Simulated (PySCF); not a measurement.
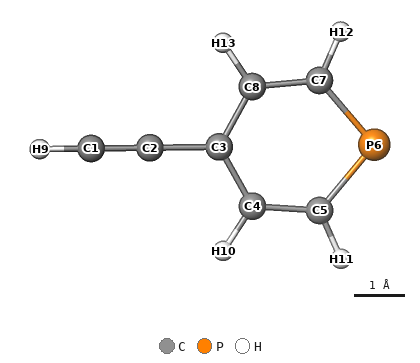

**Figure 1.** The structure (ball-and-stick view, seen on its broad side; atoms are numbered from 1 in the order of the input).

**Run report: C₇H₅P, NMR shielding calculation**

The run: NMR shielding calculation of C₇H₅P. Method and program: GIAO PBE0/pcSseg-0 NMR shielding, non-relativistic, gas phase (PySCF 2.14.0).

Some settings of this run were made unusual or wrong on purpose. The geometry comes from this level: GFN2-xTB. Figures and captions count atoms from 1; the log counts them from 0 in places.

What the program printed
```
final grid: 117248 points
cycle   1  E = -614.0128400356  dE =  1.270e+00  |g| = 2.847e-01  |ddm| = 4.870e+00
cycle   2  E = -614.0254376366  dE = -1.260e-02  |g| = 2.449e-01  |ddm| = 1.257e+00
cycle   3  E = -614.0372052276  dE = -1.177e-02  |g| = 1.431e-01  |ddm| = 6.010e-01
cycle   4  E = -614.0426970482  dE = -5.492e-03  |g| = 4.101e-02  |ddm| = 2.191e-01
cycle   5  E = -614.0431048723  dE = -4.078e-04  |g| = 1.035e-02  |ddm| = 6.503e-02
converged SCF energy = -614.0431048723

GIAO shielding tensors (ppm)
atom      isotropic    diamagn.    paramagn.     s11        s22        s33       span
  0 C      132.532     271.056    -138.524     88.383     97.918    211.295    122.912
  1 C      151.333     282.361    -131.028     75.506     80.313    298.180    222.674
  2 C      117.045     272.199    -155.155     42.877    101.322    206.936    164.059
  3 C       95.549     256.802    -161.253      6.038     94.328    186.281    180.242
  4 C       84.436     271.201    -186.765    -43.127     91.934    204.500    247.627
  5 P      241.626     961.675    -720.049      5.081    117.754    602.044    596.964
  6 C       84.443     271.199    -186.756    -43.110     91.943    204.496    247.607
  7 C       95.514     256.819    -161.305      5.961     94.353    186.228    180.267
  8 H       34.211      33.485       0.726     30.245     31.343     41.045     10.800
  9 H       30.423      34.359      -3.936     26.060     31.810     33.399      7.339
 10 H       29.838      34.793      -4.956     27.959     29.434     32.120      4.161
 11 H       29.838      34.797      -4.959     27.959     29.435     32.120      4.161
 12 H       30.421      34.375      -3.954     26.056     31.805     33.402      7.346
```

This output came from the following input.

Input
```
{"job": {"kind": "nmr", "xc": "PBE0", "basis": "pcSseg-0", "pop": true, "scf": {"conv": 0.001, "aux": "sto-3g", "max_cycle": 53}}, "charge": 0, "multiplicity": 1}
C      3.022665    -0.426914    -0.414480
C      1.844349    -0.259374    -0.253617
C      0.456010    -0.063455    -0.063732
C     -0.075579     1.218135    -0.224702
C     -1.409332     1.510554    -0.063084
P     -2.652273     0.372412     0.357202
C     -1.697778    -1.073301     0.482743
C     -0.340591    -1.158182     0.279709
H      4.052066    -0.572959    -0.554255
H      0.608877     2.014787    -0.489577
H     -1.728550     2.535804    -0.207716
H     -2.232491    -1.978365     0.745174
H      0.148237    -2.118655     0.388606
```

The first line tells a small driver script what to run in PySCF; the rest is the geometry in Å.

Launched with:
```bash
OMP_NUM_THREADS=1 python <driver script> task.json out
```

What the run reported

```json
{"quantity": "outcome", "value": "converged"}
{"quantity": "total energy", "value": "−614.043105 hartree"}
{"quantity": "HOMO", "value": "−6.79 eV"}
{"quantity": "LUMO", "value": "−1.55 eV"}
{"quantity": "dipole moment", "value": "1.63 D"}
{"quantity": "isotropic shielding, C", "value": "84.4 to 151.3 ppm"}
{"quantity": "isotropic shielding, P", "value": "241.6 ppm"}
{"quantity": "isotropic shielding, H", "value": "29.8 to 34.2 ppm"}
{"quantity": "hardware", "value": "1 CPU thread, shared host"}
{"quantity": "wall time", "value": "14 s"}
{"quantity": "peak memory", "value": "0.75 GiB"}
```

Some settings of this run were drawn to be unusual or wrong. It converged; results that depend on the unusual settings are not reference values.
